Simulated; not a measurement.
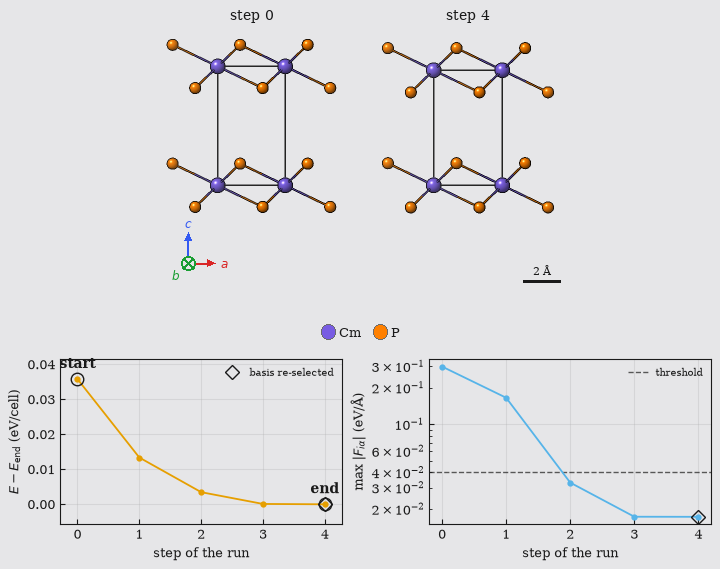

First and last geometry of a relaxation of crystalline CmP$_{2}$ (built on the CdI2 type), with the history of the run. The picture is a ball-and-stick view of the cell of the calculation, seen along the b axis.

Case: volume 34.389 Å^3/atom.

Theory: DFT PBE+U, scalar-relativistic, plane waves, PAW. Settings: plane-wave cutoff 420 eV; k-point mesh 8 × 8 × 4; occupations gaussian; smearing width 0.05 eV; U Cm 4.0 eV; collinear spin; cell relaxed at fixed volume; force threshold 0.04 eV/Å; at most 40 steps.

**Did the run converge, and what did it change?**

It converged. The energy falls by 35.8 meV per cell of the calculation in 3 accepted moves (4 points after the start). Largest force component: 0.3 eV/Å at the start, 0.017 eV/Å at the end. The pressure goes from 1.47 to −0.45 GPa. At 1 point the geometry stayed and the basis and grid were re-selected for the new cell (energy shift of 0.1 meV per cell of the calculation at most each time). The largest moves relative to the cell, 0.063 Å, are those of P atoms. Cm stays in place. The drawn cell changes at constant volume: a = b 4.275 → 4.345 Å (+1.6 %), c 6.518 → 6.310 Å (−3.2 %). Near-neighbour distances that change, for instance: Cm–P 2.738 → 2.786 Å. The space group stays P-3m1 (No. 164). The run may lie on a higher electronic state than the lowest, so the end point isn't shown to be the ground-state structure. The run took about 28 core-seconds on a shared host.

| step | E − E(0), meV/atom | largest force component, eV/Å | pressure, GPa | note |
| --- | --- | --- | --- | --- |
| 0 | 0.00 | 0.2984 | 1.47 |  |
| 1 | -7.48 | 0.1652 | -1.14 |  |
| 2 | -10.78 | 0.0330 | -0.50 |  |
| 3 | -11.90 | 0.0173 | -0.46 |  |
| 4 | -11.94 | 0.0172 | -0.45 | same geometry, new basis |
